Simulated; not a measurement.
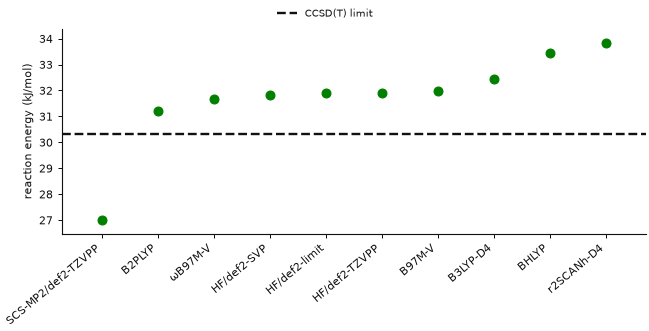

Electronic reaction energy of CH₆BNO (CB(N)O) + SiH₄TeO (O[SiH2][TeH]) → BNH₄TeO (NB(O)[TeH]) + CH₆OSi (C[SiH2]O) (SMILES in brackets) at several levels (functionals in def2-TZVPP unless a basis is named), isolated molecules at PBE0-D4 triple-zeta geometries, minima by their frequencies, no zero-point or thermal terms. The line is frozen-core CCSD(T) at the basis limit (MP2 extrapolated from triple and quadruple zeta, plus CCSD(T) less MP2 in a smaller set). B2PLYP holds a correlation term that converges slowly with the basis, so part of the distance to the limit is basis error. No dispersion term is added to B2PLYP and BHLYP. The distance of SCS-MP2/def2-TZVPP and HF/def2-SVP to the limit includes basis error. Core potentials past Kr.

What do zero-point energy and temperature add?

Zero-point change −3.0 kJ/mol; at 298.15 K and 1 bar the CCSD(T) limit plus thermal terms gives an enthalpy of reaction of 27.4 and a free energy of 28.9 kJ/mol (harmonic PBE0-D4 modes, ideal gas).

Give the values.

```csv
level,kJ/mol,less CCSD(T) limit
SCS-MP2/def2-TZVPP,27.0,−3.3
B2PLYP,31.2,0.9
ωB97M-V,31.7,1.3
HF/def2-SVP,31.8,1.5
HF/def2-limit,31.9,1.6
HF/def2-TZVPP,31.9,1.6
B97M-V,32.0,1.6
B3LYP-D4,32.5,2.1
BHLYP,33.4,3.1
r2SCANh-D4,33.8,3.5
CCSD(T) limit,30.3,0.0
```

Known limits of this run: outer-core shells are correlated without core-valence functions, which makes the correlated values less sure; spin-orbit coupling is left out, and with Te it can shift these values.
